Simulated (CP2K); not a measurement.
Consider malonaldehyde enol at its PBE geometry (Å).

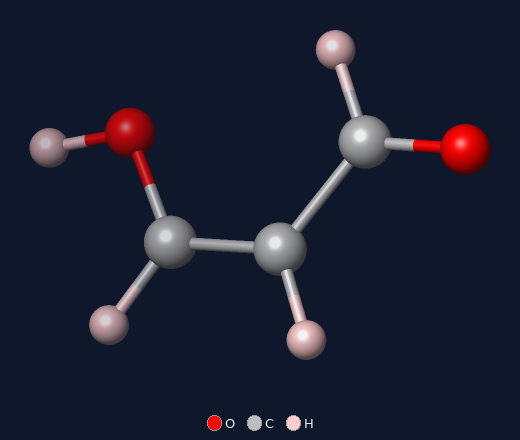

The molecule (oxygen red, carbon light grey, hydrogen pink).

```xyz
9

O     2.5329   -0.6616   -0.4711
C     1.4794   -0.2637    0.0312
C     0.1949   -0.3080   -0.6539
C    -0.9641    0.1331   -0.1151
O    -1.0294    0.6753    1.1337
H     1.4745    0.1579    1.0616
H     0.1699   -0.7240   -1.6596
H    -1.9086    0.0771   -0.6619
H    -1.9494    0.9139    1.3352
```

Method: CP2K XAS_TDP, all-electron GAPW, PBEh(45%), aug-cc-pVDZ, TDA, GW2X-corrected core level, no relativity.

**Question.** Predict the bright core excitations at the C K edge.

Leading lines: C2 288.26 eV, C3 286.89 eV and C4 288.37 eV. The leading line of an atom is its first one with 35 % of the strongest within 2.5 eV of its lowest line over the strength cut. Core ionisation energies at this level: C3 292.20, C4 294.88 and C2 295.01 eV.

The first six lines of each atom with a strength over 0.0015:

```csv
atom,energy (eV),states,"strength, one atom",above the computed threshold
"C2 (bonded to C, O and H)",288.26,1,0.0588,
,293.14,1,0.0037,
,293.39,1,0.0114,
,293.58,1,0.0097,
,294.78,1,0.0036,
,294.80,1,0.0029,
C3 (bonded to 2 C and H),286.89,1,0.0246,
,289.82,1,0.0277,
,289.92,1,0.0047,
,290.64,1,0.0072,
,291.74,1,0.0045,
,292.35,1,0.0057,yes
"C4 (bonded to C, O and H)",288.37,1,0.0595,
,291.69,1,0.0185,
,293.09,1,0.0072,
,293.94,1,0.0016,
,294.18,1,0.0077,
,294.45,1,0.0121,
```

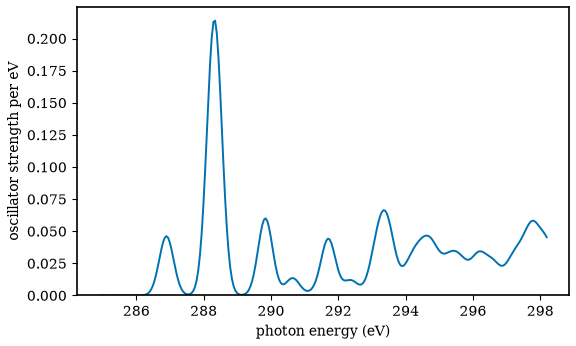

All atoms added, broadened by 0.5 eV.

Lines are vertical, at one geometry, with no vibrational structure. GW2X ionisation energies and lines can be off by 1 to 2 eV either way, and a good line position may hide errors that cancel. These values hold no scalar relativity, about 0.1 eV for C 1s. Rydberg lines, and the discretised continuum above threshold, depend on the basis and the box.

Run time: 23 s on 2 threads of Arm Neoverse V1, shared host (CP2K, core-level spectrum, PBEh(45%), all-electron, C3H4O2, 9 atoms, basis aug-cc-pVDZ).

[Banner, clock and machine lines of the logs are left out without a mark of their own.]

[Logs are printed without paths, hosts, clocks, repeated set-up lines and the standing remarks that a program may print on its own settings, such as how far it seeks lower states.]

[Hosts, paths, dates, database ids (printed as entryN), source tags and the programs' standing remarks are cut or masked in the printed files.]
